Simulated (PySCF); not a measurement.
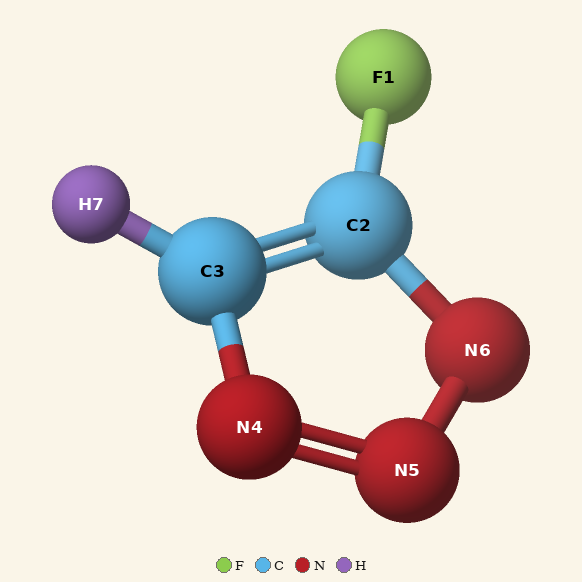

Charge −1, singlet. Computed geometry: GFN2-xTB optimisation. No frequency run is at hand to confirm it as a minimum. Level of theory: B3LYP/pcJ-1 indirect spin-spin coupling, non-relativistic, gas phase (PySCF 2.14.0). Isotopes: 13C, 19F, 1H, 15N.

Give the spin–spin coupling constants of these pairs, with the number of bonds between them: F1/C2, C2/C3, C3/H7, F1/C3, N5/H7.

```tsv
pair	bonds apart	J (Hz)
F1, C2	1	−288.3
C2, C3	1	91.7
C3, H7	1	183.8
F1, C3	2	25.9
N5, H7	3	−2.9
```

Density functionals are unreliable for couplings to fluorine, so those rows may be far off.

Cost: the B3LYP/pcJ-1 indirect spin-spin coupling run behind this (7 atoms in its input) took 21 s (wall time) on one thread (processor not recorded).
